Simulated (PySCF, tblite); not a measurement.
# C₅H₁₂BOP: geometry, infrared bands and NMR shifts

Wanted: the infrared bands and NMR shifts of C₅H₁₂BOP (`C[C@@H]1C[C@@H](C)B(P)O1`), by calculation.

Computed with tblite 0.8.0 and PySCF 2.14.0, with density-fitted response routines of our own, on a single molecule in the gas phase. Atoms count from 0, in the outputs and in this text.

## (1) The molecule as given

20 atoms, charge 0, multiplicity 1; geometry from: force field or distance geometry start.

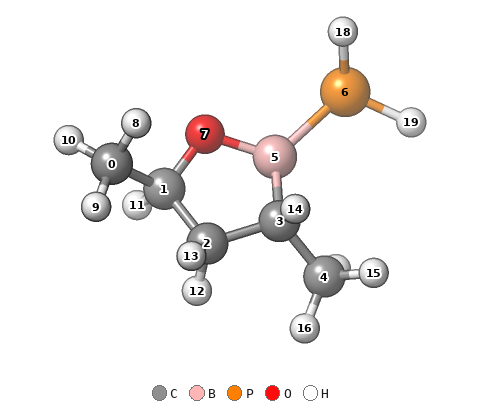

The starting geometry (carbon grey, boron pink, phosphorus orange, oxygen red, hydrogen white), atoms numbered.

## (2) Optimising the geometry with GFN2-xTB

What the job is given:

```
{"job": {"kind": "relax", "xc": "GFN2-xTB", "basis": "xTB"}, "charge": 0, "multiplicity": 1}
C     -2.490600     1.053300    -0.163700
C     -1.272700     0.454300    -0.845000
C     -0.855900    -0.811500    -0.129000
C      0.558200    -0.640600     0.318200
C      1.391900    -1.835800    -0.053000
B      0.965900     0.689800    -0.394000
P      2.608900     1.721500    -0.233800
O     -0.263400     1.383300    -0.731200
H     -2.124000     1.699500     0.673200
H     -3.120100     0.230800     0.227000
H     -3.039100     1.713600    -0.862900
H     -1.524400     0.311700    -1.901900
H     -1.001100    -1.641100    -0.855500
H     -1.528300    -1.075500     0.722100
H      0.536900    -0.547000     1.434000
H      2.126400    -1.990900     0.779700
H      0.809200    -2.781300    -0.119500
H      1.979300    -1.649600    -0.970100
H      2.475400     2.830200     0.687100
H      3.762300     0.895900     0.005600
```

Run with:

```console
$ OMP_NUM_THREADS=1 python probes_run.py task.json out
```

One launch serves the whole session: the jobs run in the order shown.

**Question.** This job is followed by: GFN2-xTB harmonic vibrations, gas phase; GIAO PBE0/pcSseg-1 NMR shielding, non-relativistic, gas phase. Predict these results of the whole session: strongest single infrared mode (GFN2-xTB); zero-point energy (GFN2-xTB); 13C shifts against TMS (PBE0/pcSseg-1); 1H shifts against TMS (PBE0/pcSseg-1, means over atoms taken as alike); 11B shifts against BF3·OEt2 (PBE0/pcSseg-1); 31P shifts against H3PO4 (PBE0/pcSseg-1); 17O shifts against H2O (PBE0/pcSseg-1); surface potential, least and greatest.

As calculated:

| quantity | value |
| --- | --- |
| strongest single infrared mode (GFN2-xTB) | 1232 cm⁻¹, 140 km/mol |
| zero-point energy (GFN2-xTB) | 102.9 kcal/mol |
| 13C shifts against TMS (PBE0/pcSseg-1) | 86.6, 43.1, 33.2, 26.0, 18.2 ppm |
| 1H shifts against TMS (PBE0/pcSseg-1, means over atoms taken as alike) | 4.89, 1.82, 1.66, 1.63, 1.52, 1.21, 1.14 ppm |
| 11B shifts against BF3·OEt2 (PBE0/pcSseg-1) | 58.8 ppm |
| 31P shifts against H3PO4 (PBE0/pcSseg-1) | -265.6 ppm |
| 17O shifts against H2O (PBE0/pcSseg-1) | 255.9 ppm |
| surface potential, least and greatest | -1.16 V and 0.77 V |

The optimisation took 149 steps and gained 1.800 eV; among the close pairs (by a distance rule), B5–O7 changed most, from 1.451 to 1.334 Å. No mode is imaginary among the 54: a minimum at this level. The strongest single mode, at 1232 cm⁻¹, is carried by H11, B5, C1, O7. GFN2-xTB is a fitted tight-binding method: band positions and strengths are rough. Its intensities can rank the bands wrongly. The most deshielded hydrogen is H11 (hydrogen on an sp3 CH bonded to O), at 4.89 ppm: its carbon carries O, which withdraws density. At PBE0/pcSseg-1: The widest tensor belongs to O7: span 334 ppm, with a paramagnetic part of -316 ppm.

Wall time with 20 atoms in the input: PBE0/pcSseg-1 NMR shielding in PySCF, 44 s, on one thread of Arm Neoverse V2. Time covers all that its run computed. The hosts were shared with other jobs.
